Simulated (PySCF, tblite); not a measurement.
# C4H2BrFO3, a complex of two parts as drawn: infrared bands, interaction energy, NMR shifts, core binding energies and electronic excitations, part 4 of 4

tblite 0.8.0 and PySCF 2.14.0. Atoms count from 0, parts from 1. The steps go on from the part before.

### 10 Counterpoise and decomposition: LDA/def2-SVP

The job: settings as JSON, then the geometry in Å.

```
{"job": {"kind": "inter", "xc": "LDA", "basis": "def2-SVP", "scf": {"max_cycle": 89}, "iso": false}, "charge": 0, "multiplicity": 1, "parts": [{"atoms": "0-8", "charge": 0, "multiplicity": 1}, {"atoms": "9-10", "charge": 0, "multiplicity": 1}]}
O     -1.771915    -1.639161    -0.749417
C     -0.838144    -0.964040    -0.411462
C     -0.626663     0.499427    -0.565409
C      0.563925     0.789301    -0.045533
C      1.164130    -0.473622     0.466438
O      2.203754    -0.669757     1.000146
O      0.247199    -1.482343     0.206499
H     -1.357332     1.134880    -1.027594
H      1.073882     1.730427     0.031528
Br    -2.692390    -1.116961    -1.371070
F     -4.026328    -0.270480    -2.317182
```

With the program's defaults for keys left out, this is: LDA/def2-SVP interaction energy, counterpoise and uncorrected, gas phase.

Log:

```text
part 1, own basis, geometry of the cluster
final grid: 89200 points
cycle   1  E = -375.7564785563  dE =  1.454e+00  |g| = 1.227e+00  |ddm| = 3.837e+00
cycle   2  E = -372.2322088553  dE =  3.524e+00  |g| = 3.901e+00  |ddm| = 4.510e+00
cycle   3  E = -375.9127659475  dE = -3.681e+00  |g| = 7.425e-01  |ddm| = 4.104e+00
cycle   4  E = -376.0256502580  dE = -1.129e-01  |g| = 3.451e-01  |ddm| = 1.022e+00
cycle   5  E = -376.0245462528  dE =  1.104e-03  |g| = 3.414e-01  |ddm| = 6.036e-01
cycle   6  E = -376.0516303383  dE = -2.708e-02  |g| = 4.912e-02  |ddm| = 3.423e-01
cycle   7  E = -376.0520078538  dE = -3.775e-04  |g| = 2.533e-02  |ddm| = 6.308e-02
cycle   8  E = -376.0521313903  dE = -1.235e-04  |g| = 4.047e-03  |ddm| = 2.233e-02
cycle   9  E = -376.0521349512  dE = -3.561e-06  |g| = 1.253e-03  |ddm| = 5.464e-03
cycle  10  E = -376.0521352072  dE = -2.560e-07  |g| = 7.730e-04  |ddm| = 1.905e-03
cycle  11  E = -376.0521353650  dE = -1.577e-07  |g| = 8.496e-05  |ddm| = 7.965e-04
cycle  12  E = -376.0521353664  dE = -1.446e-09  |g| = 3.716e-05  |ddm| = 1.164e-04
cycle  13  E = -376.0521353666  dE = -2.375e-10  |g| = 1.891e-05  |ddm| = 4.816e-05
converged SCF energy = -376.0521353666

part 2, own basis, geometry of the cluster
final grid: 24680 points
cycle   1  E = -2669.2964867333  dE = -9.400e-01  |g| = 5.516e-01  |ddm| = 1.624e+00
cycle   2  E = -2668.8413126395  dE =  4.552e-01  |g| = 1.550e+00  |ddm| = 1.458e+00
cycle   3  E = -2669.3476374858  dE = -5.063e-01  |g| = 1.172e-01  |ddm| = 1.209e+00
cycle   4  E = -2669.3503702456  dE = -2.733e-03  |g| = 4.454e-02  |ddm| = 1.272e-01
cycle   5  E = -2669.3507747100  dE = -4.045e-04  |g| = 7.669e-03  |ddm| = 3.882e-02
cycle   6  E = -2669.3507901665  dE = -1.546e-05  |g| = 6.138e-04  |ddm| = 9.827e-03
cycle   7  E = -2669.3507902665  dE = -1.000e-07  |g| = 9.995e-05  |ddm| = 6.539e-04
cycle   8  E = -2669.3507902685  dE = -1.959e-09  |g| = 3.460e-05  |ddm| = 1.286e-04
cycle   9  E = -2669.3507902688  dE = -2.974e-10  |g| = 5.060e-06  |ddm| = 3.320e-05
converged SCF energy = -2669.3507902688

part 1, own basis, relaxed alone
final grid: 89200 points
cycle   1  E = -375.7594214145  dE =  1.453e+00  |g| = 1.223e+00  |ddm| = 3.837e+00
cycle   2  E = -372.3577917954  dE =  3.402e+00  |g| = 3.872e+00  |ddm| = 4.449e+00
cycle   3  E = -375.9397979925  dE = -3.582e+00  |g| = 6.654e-01  |ddm| = 4.081e+00
cycle   4  E = -376.0414932404  dE = -1.017e-01  |g| = 2.374e-01  |ddm| = 8.839e-01
cycle   5  E = -376.0467750325  dE = -5.282e-03  |g| = 1.649e-01  |ddm| = 2.711e-01
cycle   6  E = -376.0522601049  dE = -5.485e-03  |g| = 2.214e-02  |ddm| = 1.583e-01
cycle   7  E = -376.0523646309  dE = -1.045e-04  |g| = 5.095e-03  |ddm| = 2.180e-02
cycle   8  E = -376.0523708919  dE = -6.261e-06  |g| = 1.041e-03  |ddm| = 9.548e-03
cycle   9  E = -376.0523710851  dE = -1.933e-07  |g| = 6.960e-04  |ddm| = 2.086e-03
cycle  10  E = -376.0523711732  dE = -8.805e-08  |g| = 3.110e-04  |ddm| = 9.280e-04
cycle  11  E = -376.0523711956  dE = -2.239e-08  |g| = 1.824e-05  |ddm| = 3.252e-04
cycle  12  E = -376.0523711955  dE =  4.172e-11  |g| = 2.167e-05  |ddm| = 3.520e-05
converged SCF energy = -376.0523711955

part 2, own basis, relaxed alone
final grid: 24680 points
cycle   1  E = -2669.3031016012  dE = -9.142e-01  |g| = 5.360e-01  |ddm| = 1.648e+00
cycle   2  E = -2668.9303311247  dE =  3.728e-01  |g| = 1.444e+00  |ddm| = 1.346e+00
cycle   3  E = -2669.3496649413  dE = -4.193e-01  |g| = 1.136e-01  |ddm| = 1.105e+00
cycle   4  E = -2669.3522391612  dE = -2.574e-03  |g| = 3.965e-02  |ddm| = 1.203e-01
cycle   5  E = -2669.3525605752  dE = -3.214e-04  |g| = 7.062e-03  |ddm| = 3.611e-02
cycle   6  E = -2669.3525736098  dE = -1.303e-05  |g| = 5.389e-04  |ddm| = 9.207e-03
cycle   7  E = -2669.3525736826  dE = -7.283e-08  |g| = 4.209e-05  |ddm| = 5.281e-04
cycle   8  E = -2669.3525736828  dE = -2.028e-10  |g| = 2.234e-05  |ddm| = 5.019e-05
converged SCF energy = -2669.3525736828

cluster
final grid: 113880 points
cycle   1  E = -3044.3632458636  dE = -2.810e-01  |g| = 1.278e+00  |ddm| = 4.813e+00
cycle   2  E = -3043.3402582764  dE =  1.023e+00  |g| = 2.552e+00  |ddm| = 3.630e+00
cycle   3  E = -3044.6550298021  dE = -1.315e+00  |g| = 6.705e-01  |ddm| = 2.167e+00
cycle   4  E = -3044.5865625041  dE =  6.847e-02  |g| = 7.847e-01  |ddm| = 2.108e+00
cycle   5  E = -3044.7905811938  dE = -2.040e-01  |g| = 1.800e-01  |ddm| = 1.173e+00
cycle   6  E = -3044.7426305842  dE =  4.795e-02  |g| = 3.699e-01  |ddm| = 6.782e-01
cycle   7  E = -3044.7970149090  dE = -5.438e-02  |g| = 5.063e-02  |ddm| = 6.255e-01
cycle   8  E = -3044.7972053147  dE = -1.904e-04  |g| = 3.751e-02  |ddm| = 6.485e-02
cycle   9  E = -3044.7973548394  dE = -1.495e-04  |g| = 2.565e-02  |ddm| = 2.463e-02
cycle  10  E = -3044.7975597712  dE = -2.049e-04  |g| = 1.268e-02  |ddm| = 2.566e-02
cycle  11  E = -3044.7976132068  dE = -5.344e-05  |g| = 4.332e-03  |ddm| = 1.509e-02
cycle  12  E = -3044.7976183180  dE = -5.111e-06  |g| = 1.814e-03  |ddm| = 5.774e-03
cycle  13  E = -3044.7976192185  dE = -9.005e-07  |g| = 6.910e-04  |ddm| = 2.324e-03
cycle  14  E = -3044.7976192737  dE = -5.515e-08  |g| = 4.976e-04  |ddm| = 2.077e-03
cycle  15  E = -3044.7976193698  dE = -9.611e-08  |g| = 1.445e-04  |ddm| = 7.151e-04
cycle  16  E = -3044.7976193772  dE = -7.474e-09  |g| = 4.518e-05  |ddm| = 3.613e-04
cycle  17  E = -3044.7976193780  dE = -7.967e-10  |g| = 2.685e-05  |ddm| = 8.978e-05
converged SCF energy = -3044.7976193780

part 1 in the basis of the cluster
final grid: 113880 points
cycle   1  E = -376.0572260176  dE = -5.093e-03  |g| = 1.870e-02  |ddm| = 6.211e-01
cycle   2  E = -376.0567996852  dE =  4.263e-04  |g| = 4.920e-02  |ddm| = 6.601e-02
cycle   3  E = -376.0572785886  dE = -4.789e-04  |g| = 8.958e-03  |ddm| = 4.871e-02
cycle   4  E = -376.0572957788  dE = -1.719e-05  |g| = 2.930e-03  |ddm| = 1.049e-02
cycle   5  E = -376.0572973554  dE = -1.577e-06  |g| = 1.173e-03  |ddm| = 3.408e-03
cycle   6  E = -376.0572976205  dE = -2.652e-07  |g| = 6.441e-04  |ddm| = 1.602e-03
cycle   7  E = -376.0572977073  dE = -8.680e-08  |g| = 1.590e-04  |ddm| = 6.336e-04
cycle   8  E = -376.0572977117  dE = -4.389e-09  |g| = 6.213e-05  |ddm| = 1.897e-04
cycle   9  E = -376.0572977126  dE = -8.311e-10  |g| = 1.908e-05  |ddm| = 6.476e-05
converged SCF energy = -376.0572977126

part 2 in the basis of the cluster
final grid: 113880 points
cycle   1  E = -2669.3566406509  dE = -5.850e-03  |g| = 1.512e-02  |ddm| = 6.714e-01
cycle   2  E = -2669.3563800546  dE =  2.606e-04  |g| = 3.810e-02  |ddm| = 4.206e-02
cycle   3  E = -2669.3566877289  dE = -3.077e-04  |g| = 6.342e-03  |ddm| = 3.017e-02
cycle   4  E = -2669.3566934377  dE = -5.709e-06  |g| = 9.762e-04  |ddm| = 5.571e-03
cycle   5  E = -2669.3566935871  dE = -1.495e-07  |g| = 1.873e-04  |ddm| = 1.115e-03
cycle   6  E = -2669.3566935941  dE = -6.997e-09  |g| = 3.405e-05  |ddm| = 2.098e-04
cycle   7  E = -2669.3566935945  dE = -3.420e-10  |g| = 7.125e-06  |ddm| = 4.589e-05
converged SCF energy = -2669.3566935945

Interaction energy (kcal/mol)
  counterpoise      386.779
  uncorrected       379.834
  dispersion part     0.000
  deformation         1.267
  binding           388.046

Decomposition of the uncorrected value (kcal/mol)
  electrostatic    -658.427
  Pauli            1487.175
  orbital          -448.914
  dispersion          0.000

Charge of each part in the cluster: -0.059 0.059
```

Run time: 20 s. Hardware: 1 thread of Intel Xeon Platinum 8559C, shared host; peak memory 0.48 GiB.

The run ended normally, but its values are not to be used: the contact was pushed to 0.5 of its length.

### 11 Run by run: NMR shifts

Shifts (ppm) of some atoms, chosen among heavy atoms and hydrogens apart, with basis size and wall time:

```csv
run,C1,H7,H8,O5,O0,O6,F10,functions,time
PBE0/pcSseg-1,178.4,7.97,7.06,523.0,445.6,306.5,-421.3,187,37 s
wB97X-D/6-31G*,164.8,7.59,6.78,449.7,380.8,259.6,-376.1,148,34 s
```

### 12 Run by run: electronic excitations

Excitations and ground-state properties, with basis size and wall time:

```csv
run,lowest singlet (eV),brightest (eV),f,gap (eV),α (Å³),μ (D),functions,time
wB97X-D/def2-SVP,3.87,4.78,0.012,8.11,9.94,4.21,154,33 s
BP86/3-21G,1.40,1.40,0.002,1.37,9.11,3.97,98,19 s
```

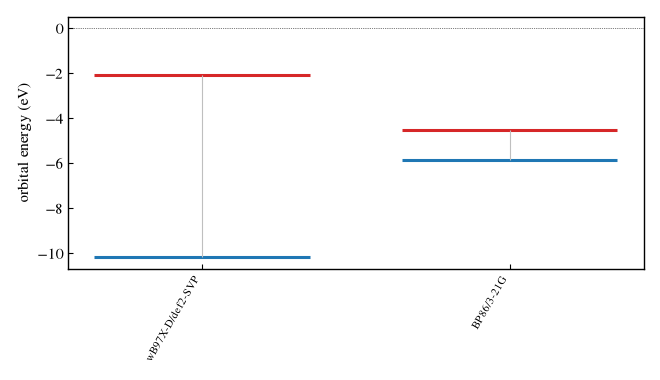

HOMO (blue) and LUMO (red) run by run.

### 13 Outcome

The summary covers parts 1 to 4.

| quantity | value |
| --- | --- |
| binding energy (GFN2-xTB) | -7.38 kcal/mol |
| strongest single infrared mode (GFN2-xTB) | 1755 cm⁻¹ |
| interaction energy, counterpoise (PBE0-D3(BJ)/def2-SVPD) | -9.78 kcal/mol |
| superposition error | 1.03 kcal/mol |
| binding energy (with deformation) | -8.50 kcal/mol |
| ΔG of binding, 298 K, 1 atm (xTB thermal terms) | +1.8 kcal/mol |
| $^{13}$C shifts against TMS (PBE0/pcSseg-1) | 178.4, 169.4, 144.8, 144.2 ppm |
| $^{1}$H shifts against TMS (PBE0/pcSseg-1) | 7.97, 7.06 ppm |
| $^{17}$O shifts against H2O (PBE0/pcSseg-1) | 523.0, 445.6, 306.5 ppm |
| $^{79}$Br shifts against HBr (PBE0/pcSseg-1) | 3224 ppm |
| $^{19}$F shifts against CFCl3 (PBE0/pcSseg-1) | -421.3 ppm |
| largest proton shift on binding | H7, +1.04 ppm |
| O1s binding energies, SCAN/pcX-2 (standing for 1 of 3 atoms) | O0 539.45 eV |
| F1s binding energies, SCAN/pcX-2 | F10 690.90 eV |
| lowest singlet (wB97X-D/def2-SVP) | 3.87 eV (321 nm), f = 0.000 |
| brightest single state of those computed | state 5, 4.78 eV, f = 0.012 |
| lowest triplet | 2.93 eV |
| range of the shift of O5 | 449.7 to 523.0 ppm |
| range of the lowest singlet | 1.40 to 3.87 eV |
| runs | 9, of which 0 failed and 1 ended on unsound input |

**Reading.** In the structure that the search hands on, at its xTB geometry, the leading contact, judged by the atoms' radii, is Br9···O0 (halogen bond, 2.46 Å). No mode is imaginary at GFN2-xTB; the softest lies at 27 cm⁻¹. Of the attraction, electrostatic 53 %, orbital 43 %, dispersion 4 %; Pauli repulsion takes back 22.12 kcal/mol. With harmonic xTB thermal terms the free energy of binding in the gas phase is about +1.8 kcal/mol; soft modes make that rough. The geometry is that of tight binding, not a minimum at this level, so the binding values are rough. On binding (GIAO PBE0/pcSseg-1 NMR shielding, non-relativistic, gas phase), H7 moves most among the protons, 1.04 ppm downfield. The lowest singlet runs from 1.40 eV (BP86/3-21G) to 3.87 eV (wB97X-D/def2-SVP), while the orbital gap spans 1.37 to 8.11 eV. The lowest state need not be the same one in every run. The runs solved for a few states only, so the brightest column depends on that window. Spin-orbit coupling is left out, which matters for shieldings and couplings at and beside the heavy atoms.
